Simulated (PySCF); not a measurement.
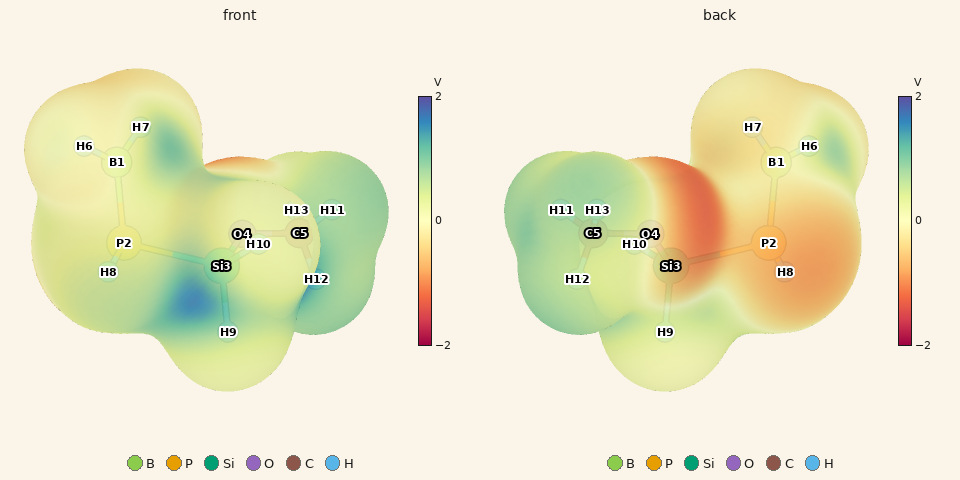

*CH8BOPSi (SMILES BP[SiH2]OC). The electrostatic potential painted on the density surface at 0.002 e/bohr³, seen from the front and from behind; red is negative and blue positive.*

Geometry: GFN2-xTB.

All numbers below come from PBE0/pcSseg-1, SCF density, gas phase, non-relativistic in PySCF.

```xyz
13

B    -2.7017    0.2338   -0.2065
P    -1.4935   -0.5066   -1.3632
Si    0.3856   -0.8835   -0.2515
O     0.9440    0.6234   -0.0929
C     2.1280    1.0519    0.5073
H    -3.7825   -0.2016   -0.1077
H    -2.4152    1.2338    0.3290
H    -1.9172   -1.8123   -1.4988
H     1.2622   -1.7164   -1.0838
H     0.2634   -1.5426    1.0601
H     2.1264    0.8187    1.5741
H     2.9938    0.5708    0.0478
H     2.2023    2.1313    0.3751
```

Q: Which sites attract a positive test charge, and which a negative one?

A: A positive charge is drawn to the negative regions and a negative charge to the positive ones. The most negative region (about −1.2 V) lies over O4, the most positive (about +1.6 V) over Si3. O4 is a likely acceptor of a hydrogen bond.

Q: What dipole moment does the calculation give?

A: Its dipole moment is 2.23 D.

Cost: the PBE0/pcSseg-1 NMR shielding run behind this (13 atoms in its input) took 18 s of wall time on one thread of Arm Neoverse V1, with a peak memory of 0.68 GiB. The host was shared with other jobs, which can slow a run.
